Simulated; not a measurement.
**Cs on W(100): change of the work function**

How does Cs on the hollow site change the work function of W(100) as the layer fills?

Program: an electronic-structure code. Level of theory: plane-wave DFT, PBE, built-in PAW. Results are calculated unless marked as measured.

### 1. The structure

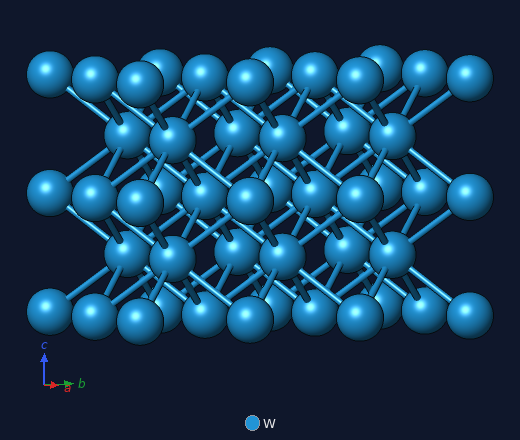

The cell as given, from the side, with the c axis up (tungsten blue). 2×3×1 cells are drawn. Some periodic images of atoms are drawn too.

The cell holds 5 atoms: 5 W. Cell: a = 3.160 Å, b = 3.160 Å, c = 24.320 Å, α = 90.0°, β = 90.0°, γ = 90.0°. Vacuum lies along c.

### 2. The clean slab

The bare slab comes first, as the zero from which every change is counted. The two lowest layers are held at bulk places and the upper ones relax. The dipole correction removes the false field that a one-sided slab makes across the periodic vacuum, so each face gets a flat vacuum level of its own.

File input.yaml:

```yaml
crystal:
  lattice:
    - [3.16, 0.0, 0.0]
    - [0.0, 3.16, 0.0]
    - [0.0, 0.0, 24.32]
  atoms:
    - { symbol: W, position: [0.0, 0.0, 0.3700657895] }
    - { symbol: W, position: [0.5, 0.5, 0.4350328947] }
    - { symbol: W, position: [0.0, 0.0, 0.5] }
    - { symbol: W, position: [0.5, 0.5, 0.5649671053] }
    - { symbol: W, position: [0.0, 0.0, 0.6299342105] }
kpoints:
  mp_grid: { grid: [12, 12, 1] }
hamiltonian:
  xc: pbe
scf:
  occupations: { method: fermi_dirac, width: 0.1 }
  convergence: { dr2_threshold: 1.0e-08 }
efield:
  axis: 3
  dipole_correction: true
  ramp_position: 0.97
  ramp_width: 0.06
relax:
  f_tol: 0.02
  max_steps: 60
  constraints: [{ sites: [0, 1] }]
output:
  write_potential: true
  write_density: true
  volumetric_format: npy
```

On the command line:

```bash
> dft run input.yaml --threads 4 --pin off --max-ram 16384MiB --backend cpu --events-out ev --progress --plain --runs-dir out
```

Numbers of over 12 decimals in the logs are rounded to 6 here.

The log of the run:

```text
Engine: dft, aarch64-unknown-linux-gnu
Pseudopotentials: kind: paw
Pseudopotential: W, paw, valence charge 14, recommended cutoff 420 eV (normal), W.paw
Functional definition: PBE
  parameter kappa = 0.804
  parameter beta = 0.066725
  exchange = pbe_x(kappa = kappa, mu = beta*pi^2/3)
  correlation = pbe_c(beta = beta)
Crystal: 5 atoms, lattice volume = 242.850 Å³
Basis set: ecut = 420 eV, 4785 PW (Γ), exchange–correlation on 48×48×360 points (8 copies of the dense FFT grid, shifted against one another)
Bands: 42, of which v1, the nominal top of the filled ones, is band 35 counted from 1 (34 counted from 0)
Symmetry: 8 space group operations
k-points: 28 of 144
Non-local potential: W, projectors of the file, l = 0: 3, l = 1: 2, l = 2: 2, l = 3: 1
PAW form: soft (Blöchl's): semilocal exchange-correlation on the pseudo side does not see the compensation charge
PAW one-centre angular grid: W, 590 points (default); XC on 64 Gauss nodes
Initial density: superposition of atomic densities (neutral atoms: chi_scale 0, normalization atom), corrected by the library's trained network
Initial wavefunctions: pseudopotential atomic-orbital guess
Functional: x = pbe(κ = 0.804, μ = 0.219515), c = pbe(β = 0.066725)
SCF iter   1: F=—  HF=-51918.951096 eV  |F-HF|=—  |Δ(HF+E_count)|=         —  Δρ=5.95e-3  dr2=2.55e-1  ethr=1.77e-3  p=0.000 e·Å  D=6.81e-15 V/Å  ΔV_dip=-0.00 eV  dr2_dipole=1.36e-7  V_vac-E_F(+/−)=4.35/4.35 eV  ⟨swp⟩=8.6  Hψ=5700  notcnv=0
efield: sawtooth ramp at fractional position 0.9700 (set: `efield.ramp_position`, or a place that a band, a saddle search or an elastic batch's reference lends), width 0.0600; the density the first Hamiltonian is built on has a dipole p = 0.000 e·Å; the dipole correction subtracts the counter field D = 6.81e-15 V/Å, which shifts the + side's vacuum level by -0.00 eV against the − side's; the planar-averaged density in the ramp window peaks in size at 1.3e-5 e/Å³
preconditioner: auto → LDOS  [metal: Δε(μ)=0.012 eV  Ē_g=4.218 eV  σ=0.100 eV  W_gap=0.03  n_scr=44 (ndim 8)  ℏωp=13.1 eV  f_vac=0.578  D(μ)=6.08/eV (n_scr^D=36)  β→1.0]
SCF iter   2: F=—  HF=-51918.934199 eV  |F-HF|=—  |Δ(HF+E_count)|=   1.69e-2  Δρ=4.40e-3  dr2=1.09e-1  ethr=3.64e-4  p=0.000 e·Å  D=4.17e-6 V/Å  ΔV_dip=-0.00 eV  dr2_dipole=3.08e-7  V_vac-E_F(+/−)=4.26/4.26 eV  ⟨swp⟩=2.3  Hψ=2028  notcnv=0
SCF iter   3: F=—  HF=-51918.923002 eV  |F-HF|=—  |Δ(HF+E_count)|=   1.12e-2  Δρ=1.09e-3  dr2=7.42e-3  ethr=1.56e-4  p=0.000 e·Å  D=2.29e-6 V/Å  ΔV_dip=-0.00 eV  dr2_dipole=1.82e-8  V_vac-E_F(+/−)=4.26/4.26 eV  ⟨swp⟩=2.0  Hψ=1782  notcnv=0
SCF iter   4: F=—  HF=-51918.923165 eV  |F-HF|=—  |Δ(HF+E_count)|=   1.63e-4  Δρ=3.17e-4  dr2=3.30e-4  ethr=1.06e-5  p=0.000 e·Å  D=1.72e-6 V/Å  ΔV_dip=-0.00 eV  dr2_dipole=1.10e-9  V_vac-E_F(+/−)=4.24/4.24 eV  ⟨swp⟩=2.3  Hψ=1596  notcnv=0
SCF iter   5: F=—  HF=-51918.923261 eV  |F-HF|=—  |Δ(HF+E_count)|=   9.64e-5  Δρ=1.24e-4  dr2=3.15e-5  ethr=4.72e-7  p=0.000 e·Å  D=1.00e-6 V/Å  ΔV_dip=-0.00 eV  dr2_dipole=1.38e-10  V_vac-E_F(+/−)=4.23/4.23 eV  ⟨swp⟩=3.1  Hψ=2006  notcnv=0
SCF iter   6: F=—  HF=-51918.923293 eV  |F-HF|=—  |Δ(HF+E_count)|=   3.16e-5  Δρ=4.17e-5  dr2=4.78e-6  ethr=4.50e-8  p=0.000 e·Å  D=1.96e-7 V/Å  ΔV_dip=-0.00 eV  dr2_dipole=5.97e-16  V_vac-E_F(+/−)=4.23/4.23 eV  ⟨swp⟩=2.6  Hψ=2033  notcnv=0
SCF iter   7: F=—  HF=-51918.923579 eV  |F-HF|=—  |Δ(HF+E_count)|=   2.87e-4  Δρ=1.09e-5  dr2=2.41e-7  ethr=6.83e-9  p=0.000 e·Å  D=5.72e-8 V/Å  ΔV_dip=-0.00 eV  dr2_dipole=9.73e-12  V_vac-E_F(+/−)=4.23/4.23 eV  ⟨swp⟩=3.0  Hψ=2273  notcnv=0
SCF iter   8: F=—  HF=-51918.923580 eV  |F-HF|=—  |Δ(HF+E_count)|=   8.23e-7  Δρ=2.94e-6  dr2=3.54e-8  ethr=3.44e-10  p=-0.000 e·Å  D=-2.19e-9 V/Å  ΔV_dip=0.00 eV  dr2_dipole=1.09e-13  V_vac-E_F(+/−)=4.23/4.23 eV  ⟨swp⟩=3.1  Hψ=2343  notcnv=0
SCF iter   9: F=-51918.923580 eV  HF=-51918.923580 eV  |F-HF|=8.37e-9  |Δ(HF+E_count)|=   5.98e-8  Δρ=8.67e-7  dr2=5.35e-9  ethr=1.43e-11  p=-0.000 e·Å  D=-1.94e-8 V/Å  ΔV_dip=0.00 eV  dr2_dipole=1.47e-12  V_vac-E_F(+/−)=4.23/4.23 eV  ⟨swp⟩=11.4  Hψ=8999  notcnv=0
SCF 1 converged in 9 iterations: F = -51918.923580 eV  dr2 = 5.35e-9
  greatest PAW one-centre occupation: 1.000 electrons in one spin orbital (limit 2), on the W atom at site 0 (counted from 0), in its partial waves of l = 0
relax step   1: F+E_penalty+E_count = -51918.92358024 eV  Δ(F+E_penalty+E_count) = +0.000e0 eV  max|allowed force component| = 1.592e0 eV/Å  Δτ_max = 0.0000 Å  (9 SCF iters, accepted)
Initial density: handed on by an earlier stage of this run
Initial wavefunctions: those handed on with the density
SCF iter   1: F=—  HF=-51918.860680 eV  |F-HF|=—  |Δ(HF+E_count)|=         —  Δρ=1.54e-2  dr2=6.16e0  ethr=3.10e-3  p=-0.000 e·Å  D=-1.58e-7 V/Å  ΔV_dip=0.00 eV  dr2_dipole=1.87e0  V_vac-E_F(+/−)=4.30/4.30 eV  ⟨swp⟩=6.5  Hψ=3751  notcnv=0
efield: sawtooth ramp at fractional position 0.9700 (set: `efield.ramp_position`, or a place that a band, a saddle search or an elastic batch's reference lends), width 0.0600; the density the first Hamiltonian is built on has a dipole p = -0.000 e·Å; the dipole correction subtracts the counter field D = -1.58e-7 V/Å, which shifts the + side's vacuum level by +0.00 eV against the − side's; the planar-averaged density in the ramp window peaks in size at 1.5e-6 e/Å³
preconditioner: auto → LDOS  [metal: Δε(μ)=0.006 eV  Ē_g=4.379 eV  σ=0.100 eV  W_gap=0.01  n_scr=44 (ndim 8)  ℏωp=13.1 eV  f_vac=0.587  D(μ)=5.24/eV (n_scr^D=14)  β→1.0]
SCF iter   2: F=—  HF=-51918.713984 eV  |F-HF|=—  |Δ(HF+E_count)|=   1.47e-1  Δρ=5.16e-3  dr2=4.47e-1  ethr=3.10e-3  p=0.010 e·Å  D=7.11e-3 V/Å  ΔV_dip=-0.17 eV  dr2_dipole=4.53e-2  V_vac-E_F(+/−)=4.02/4.20 eV  ⟨swp⟩=2.5  Hψ=1825  notcnv=0
SCF iter   3: F=—  HF=-51918.691290 eV  |F-HF|=—  |Δ(HF+E_count)|=   2.27e-2  Δρ=2.17e-3  dr2=7.74e-2  ethr=6.38e-4  p=0.001 e·Å  D=9.34e-4 V/Å  ΔV_dip=-0.02 eV  dr2_dipole=4.37e-3  V_vac-E_F(+/−)=4.21/4.23 eV  ⟨swp⟩=2.5  Hψ=1825  notcnv=0
SCF iter   4: F=—  HF=-51918.684666 eV  |F-HF|=—  |Δ(HF+E_count)|=   6.62e-3  Δρ=4.62e-4  dr2=2.96e-3  ethr=1.11e-4  p=0.004 e·Å  D=2.87e-3 V/Å  ΔV_dip=-0.07 eV  dr2_dipole=7.96e-4  V_vac-E_F(+/−)=4.16/4.23 eV  ⟨swp⟩=2.2  Hψ=1741  notcnv=0
SCF iter   5: F=—  HF=-51918.684365 eV  |F-HF|=—  |Δ(HF+E_count)|=   3.01e-4  Δρ=1.49e-4  dr2=1.60e-4  ethr=4.23e-6  p=0.004 e·Å  D=3.15e-3 V/Å  ΔV_dip=-0.08 eV  dr2_dipole=3.00e-6  V_vac-E_F(+/−)=4.15/4.23 eV  ⟨swp⟩=2.4  Hψ=1933  notcnv=0
[...]
SCF iter   6: F=—  HF=-51919.034438 eV  |F-HF|=—  |Δ(HF+E_count)|=   2.45e-6  Δρ=3.86e-5  dr2=9.60e-6  ethr=8.13e-8  p=0.007 e·Å  D=5.01e-3 V/Å  ΔV_dip=-0.12 eV  dr2_dipole=2.38e-6  V_vac-E_F(+/−)=4.13/4.25 eV  ⟨swp⟩=2.0  Hψ=1754  notcnv=0
SCF iter   7: F=—  HF=-51919.034732 eV  |F-HF|=—  |Δ(HF+E_count)|=   2.94e-4  Δρ=1.68e-5  dr2=1.14e-6  ethr=1.37e-8  p=0.006 e·Å  D=4.83e-3 V/Å  ΔV_dip=-0.12 eV  dr2_dipole=2.79e-7  V_vac-E_F(+/−)=4.13/4.25 eV  ⟨swp⟩=2.3  Hψ=1674  notcnv=0
SCF iter   8: F=—  HF=-51919.034732 eV  |F-HF|=—  |Δ(HF+E_count)|=   3.20e-7  Δρ=6.21e-6  dr2=1.03e-7  ethr=1.62e-9  p=0.006 e·Å  D=4.79e-3 V/Å  ΔV_dip=-0.12 eV  dr2_dipole=1.66e-10  V_vac-E_F(+/−)=4.13/4.25 eV  ⟨swp⟩=2.5  Hψ=1992  notcnv=0
SCF iter   9: F=—  HF=-51919.034733 eV  |F-HF|=—  |Δ(HF+E_count)|=   1.32e-7  Δρ=2.55e-6  dr2=3.68e-8  ethr=1.43e-11  p=0.006 e·Å  D=4.77e-3 V/Å  ΔV_dip=-0.12 eV  dr2_dipole=6.24e-10  V_vac-E_F(+/−)=4.13/4.25 eV  ⟨swp⟩=12.2  Hψ=9836  notcnv=0
SCF iter  10: F=-51919.034733 eV  HF=-51919.034733 eV  |F-HF|=8.15e-9  |Δ(HF+E_count)|=   8.21e-9  Δρ=7.82e-7  dr2=2.91e-9  ethr=1.43e-11  p=0.006 e·Å  D=4.77e-3 V/Å  ΔV_dip=-0.12 eV  dr2_dipole=2.47e-11  V_vac-E_F(+/−)=4.13/4.25 eV  ⟨swp⟩=9.2  Hψ=8766  notcnv=0
SCF 3 converged in 10 iterations: F = -51919.034733 eV  dr2 = 2.91e-9
relax step   3: F+E_penalty+E_count = -51919.03473260 eV  Δ(F+E_penalty+E_count) = -1.112e-1 eV  max|allowed force component| = 2.016e-1 eV/Å  Δτ_max = 0.0990 Å  (10 SCF iters, accepted)
SCF iter   1: F=—  HF=-51919.036582 eV  |F-HF|=—  |Δ(HF+E_count)|=         —  Δρ=7.31e-4  dr2=7.74e-3  ethr=3.62e-4  p=0.006 e·Å  D=4.77e-3 V/Å  ΔV_dip=-0.12 eV  dr2_dipole=1.41e-3  V_vac-E_F(+/−)=4.13/4.25 eV  ⟨swp⟩=1.9  Hψ=1723  notcnv=0
efield: sawtooth ramp at fractional position 0.9700 (set: `efield.ramp_position`, or a place that a band, a saddle search or an elastic batch's reference lends), width 0.0600; the density the first Hamiltonian is built on has a dipole p = 0.006 e·Å; the dipole correction subtracts the counter field D = 4.77e-3 V/Å, which shifts the + side's vacuum level by -0.12 eV against the − side's; the planar-averaged density in the ramp window peaks in size at 2.1e-6 e/Å³
preconditioner: auto → LDOS  [metal: Δε(μ)=0.017 eV  Ē_g=4.256 eV  σ=0.100 eV  W_gap=0.04  n_scr=44 (ndim 8)  ℏωp=13.1 eV  f_vac=0.581  D(μ)=6.09/eV (n_scr^D=36)  β→1.0]
SCF iter   2: F=—  HF=-51919.036463 eV  |F-HF|=—  |Δ(HF+E_count)|=   1.19e-4  Δρ=4.41e-4  dr2=2.28e-3  ethr=1.11e-5  p=0.006 e·Å  D=4.44e-3 V/Å  ΔV_dip=-0.11 eV  dr2_dipole=2.62e-5  V_vac-E_F(+/−)=4.14/4.25 eV  ⟨swp⟩=2.0  Hψ=1771  notcnv=0
SCF iter   3: F=—  HF=-51919.036284 eV  |F-HF|=—  |Δ(HF+E_count)|=   1.79e-4  Δρ=1.27e-4  dr2=1.73e-4  ethr=3.26e-6  p=0.006 e·Å  D=4.65e-3 V/Å  ΔV_dip=-0.11 eV  dr2_dipole=2.42e-8  V_vac-E_F(+/−)=4.14/4.25 eV  ⟨swp⟩=2.1  Hψ=1634  notcnv=0
SCF iter   4: F=—  HF=-51919.036259 eV  |F-HF|=—  |Δ(HF+E_count)|=   2.49e-5  Δρ=2.81e-5  dr2=2.75e-6  ethr=2.47e-7  p=0.006 e·Å  D=4.59e-3 V/Å  ΔV_dip=-0.11 eV  dr2_dipole=2.07e-8  V_vac-E_F(+/−)=4.14/4.25 eV  ⟨swp⟩=3.1  Hψ=1945  notcnv=0
SCF iter   5: F=—  HF=-51919.036537 eV  |F-HF|=—  |Δ(HF+E_count)|=   2.78e-4  Δρ=1.20e-5  dr2=5.50e-7  ethr=3.93e-9  p=0.006 e·Å  D=4.56e-3 V/Å  ΔV_dip=-0.11 eV  dr2_dipole=7.15e-9  V_vac-E_F(+/−)=4.14/4.25 eV  ⟨swp⟩=2.9  Hψ=2276  notcnv=0
SCF iter   6: F=—  HF=-51919.036538 eV  |F-HF|=—  |Δ(HF+E_count)|=   4.48e-7  Δρ=5.04e-6  dr2=1.34e-7  ethr=7.85e-10  p=0.006 e·Å  D=4.56e-3 V/Å  ΔV_dip=-0.11 eV  dr2_dipole=2.24e-9  V_vac-E_F(+/−)=4.14/4.25 eV  ⟨swp⟩=2.3  Hψ=1805  notcnv=0
SCF iter   7: F=—  HF=-51919.036538 eV  |F-HF|=—  |Δ(HF+E_count)|=   1.56e-7  Δρ=1.69e-6  dr2=1.86e-8  ethr=1.91e-10  p=0.006 e·Å  D=4.56e-3 V/Å  ΔV_dip=-0.11 eV  dr2_dipole=2.72e-10  V_vac-E_F(+/−)=4.14/4.25 eV  ⟨swp⟩=2.4  Hψ=1669  notcnv=0
SCF iter   8: F=-51919.036538 eV  HF=-51919.036538 eV  |F-HF|=9.17e-10  |Δ(HF+E_count)|=   2.06e-8  Δρ=2.85e-7  dr2=4.76e-10  ethr=1.43e-11  p=0.006 e·Å  D=4.56e-3 V/Å  ΔV_dip=-0.11 eV  dr2_dipole=4.89e-11  V_vac-E_F(+/−)=4.14/4.25 eV  ⟨swp⟩=11.2  Hψ=8810  notcnv=0
SCF 4 converged in 8 iterations: F = -51919.036538 eV  dr2 = 4.76e-10
relax step   4: F+E_penalty+E_count = -51919.03653794 eV  Δ(F+E_penalty+E_count) = -1.805e-3 eV  max|allowed force component| = 1.013e-2 eV/Å  Δτ_max = 0.0132 Å  (8 SCF iters, accepted)
NSCF: frozen V_eff on 28 k-points
the band table was solved once a step of the walk had ended and its energy, with any forces and stress, was formed, with the checks that follow a solve (5706 applications of the Hamiltonian). They found nothing against the state; the energy, forces and stress were not computed again (output.eigenvalues in the input reference)
WARN: The output density's exchange-correlation potential varies sharply where the density is thin. Do not read a vacuum level from v_tot or v_xc, or from such a field of the output density. On a cell that repeats whose density bears no net charge and no dipole along the vacuum's axis use v_es (v_loc + v_h of the components); under efield.dipole_correction with no amplitude use v_es + v_field, which holds any externa [...]
SCF converged after 8 iterations
Free energy (F): -51919.036538 eV
Harris-Foulkes:  -51919.036538 eV  (|F-HF|=9.17e-10)
Internal energy: -51918.841452 eV  (E = F + TS)
E sigma→0 (E₀):  -51918.938995 eV
Entropy (-TS):   -0.195086 eV (-39.017 meV/atom)
Fermi energy:    4.625999 eV
Dipole field:    D = 0.004553 V/Å  (p = 0.006111 e·Å, saw-weighted, corrected)
Work function:   Φ+ = 4.1402 eV   Φ− = 4.2509 eV
Levels:          The Fermi level and band energies are counted from a zero that moves with the ramp; work functions are not
--- Per-component energies (eV) ---
  E_band       = -1645.874117
  E_kinetic    = 2239.392053
  E_local      = -86026.431704  (includes V_loc(G=0)·N_el)
  E_nonlocal   = 8.030762
  E_hartree    = 41971.393780
  E_xc         = -1327.462600
  E_vxc        = -1184.410986  (∫ρ·V_xc dr)
  E_paw        = -42812.968297  (= ΣΔE_a)
  E_vpaw       = -625.239658  (= ΣTr[D̂ρ^β])
  E_aug_tail   = -0.000292  (compensation charges beyond the density's cutoff)
  E_efield     = 0.000014  (sawtooth field / dipole correction)
  E_vefield    = 0.001484  (∫n·V_field dr)
  E_ewald      = 34029.204834
  E_smearing   = -0.195086  (= −TS)
  E_closure    = -0.000000  (closes the sum)
  Σ components = -51919.036538   (vs F -51919.036538, Δ=0.00e0)
--- Forces (eV/Å), atoms counted from 1 ---
  atom   1  W      0.00000000    -0.00000000     1.17619827
  atom   2  W     -0.00000000     0.00000000    -1.16365842
  atom   3  W      0.00000000     0.00000000     0.00643896
  atom   4  W     -0.00000000     0.00000000    -0.00883341
  atom   5  W     -0.00000000     0.00000000    -0.01013391
  max |Σ_I F_I| component: 1.15e-5 eV/Å
--- Band table (eV; the first three rows and the last of 28) ---
  k-point 0: bands = [... 31 lower, 3.9668, 3.9668, 4.2629, 4.3964, 4.5526, 4.7209, 4.7256, 4.7256, ... 3 higher]
  k-point 1: bands = [... 31 lower, 3.9951, 4.0760, 4.0848, 4.3099, 4.4402, 4.6657, 5.2346, 5.2855, ... 3 higher]
  k-point 2: bands = [... 31 lower, 3.8308, 3.8974, 3.9275, 4.0569, 4.7980, 5.0730, 5.4757, 5.6383, ... 3 higher]
  k-point 27: bands = [... 31 lower, 3.6812, 3.6812, 6.3929, 6.3929, 6.4506, 6.5904, 7.0051, 7.0051, ... 3 higher]
--- Relaxed structure (4 steps of the walk, 3 accepted, 0 SCFs on fresh bases) ---
  F+E_penalty+E_count = -51919.03653794 eV   max|allowed force component| = 1.013e-2 eV/Å
  atoms:
    - { symbol: W, position: [0.0, 0.0, 0.3700657895] }
    - { symbol: W, position: [0.500000, 0.500000, 0.435033] }
    - { symbol: W, position: [0, 0, 0.499966] }
    - { symbol: W, position: [0.500000, 0.500000, 0.567590] }
    - { symbol: W, position: [-5.274927382685451e-18, 0, 0.626407] }
```

It took 31 s on 4 threads of Arm Neoverse V1, shared host; peak memory 0.63 GiB; 2 min of CPU time.

Relaxation path:

| step | energy less that of the first step (eV) | largest force component (eV/Å) |
| --- | --- | --- |
| 1 | 0.0000 | 1.5923 |
| 2 | 0.2389 | 2.9711 |
| 3 | -0.1112 | 0.2016 |
| 4 | -0.1130 | 0.0101 |

Relaxation step 2 was tried and not accepted.

The run keeps the 8 symmetry operations that it works with, so distortions that break them were not tested.

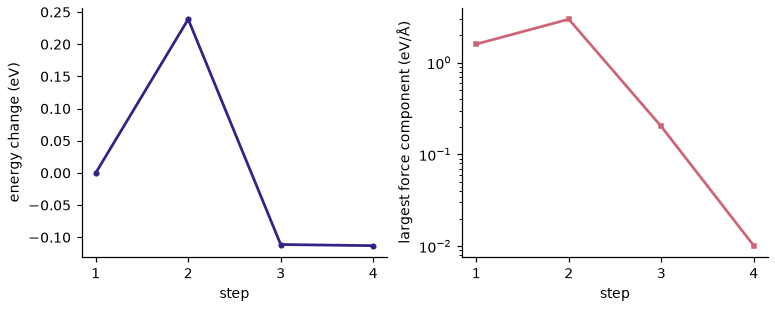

Energy and largest force along the relaxation.

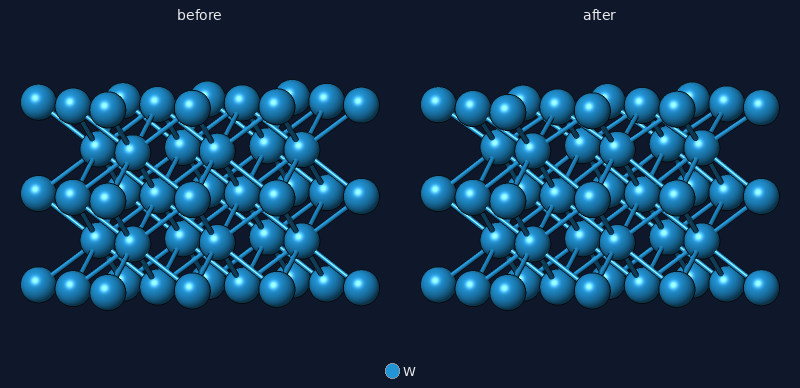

Before and after, at one scale.

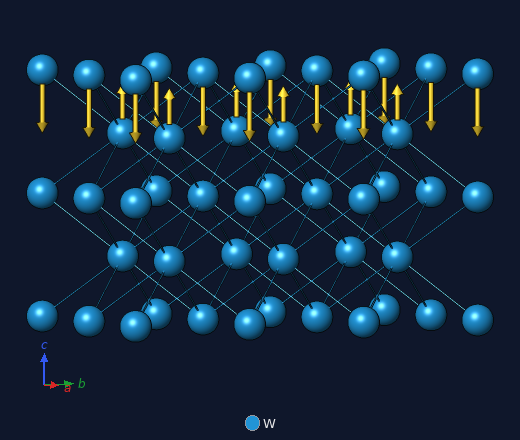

Displacements in the relaxation, exaggerated; the longest in the cell stands for 0.09 Å. 2×3×1 cells are drawn. Some periodic images of atoms are drawn too.

The atoms that moved most (Å):

| atom | dx | dy | dz | length |
| --- | --- | --- | --- | --- |
| W5 | 0.000 | 0.000 | -0.086 | 0.086 |
| W4 | 0.000 | 0.000 | 0.064 | 0.064 |

Final coordinates:

```xyz
5
Lattice="3.1600 0.0000 0.0000 0.0000 3.1600 0.0000 0.0000 0.0000 24.3200" Properties=species:S:1:pos:R:3
W     0.0000    0.0000    9.0000
W     1.5800    1.5800   10.5800
W     0.0000    0.0000   12.1592
W     1.5800    1.5800   13.8038
W     0.0000    0.0000   15.2342
```

Numbers from this step:

```
energy at zero smearing        : -51918.9390 eV
work function, upper face      : 4.140 eV
work function, lower face      : 4.251 eV
dipole along the normal        : 0.006111 e·Å
step between the vacuum levels : -0.1107 eV
```

Running mean over 1.58 Å of the planar mean; the ramp of the sawtooth is left out. Table of electron's electrostatic potential energy less the Fermi level by z:

| z (Å) | electron's electrostatic potential energy less the Fermi level (eV) |
| --- | --- |
| 4 | 4.25 |
| 6 | 4.16 |
| 8 | -2.58 |
| 10 | -12.4 |
| 12 | -12.6 |
| 14 | -13.4 |
| 16 | -5.21 |
| 18 | 3.99 |
| 20 | 4.14 |

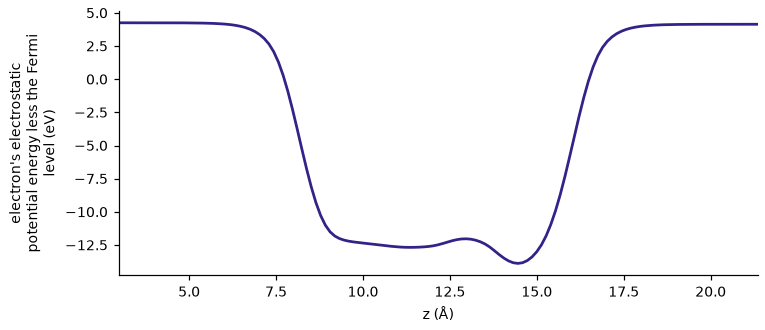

Electron's electrostatic potential energy less the Fermi level, plotted against z.

The relaxation took 4 steps and lowered the energy by 0.11 eV; the largest force on the free atoms ends at 0.010 eV/Å.

The work function of the upper face is 4.14 eV.

(Part 1 of 4 ends here.)

[Logs are printed without paths, hosts, clocks, repeated set-up lines and the standing remarks that a program may print on its own settings, such as how far it seeks lower states.]

[Hosts, paths, dates, database ids (printed as entryN), source tags and the programs' standing remarks are cut or masked in the printed files.]

[Maps of the electrostatic potential energy from the program leave out the sawtooth potential of an applied field or a dipole correction, so their vacuum need not be flat; planar profiles and work functions include it.]
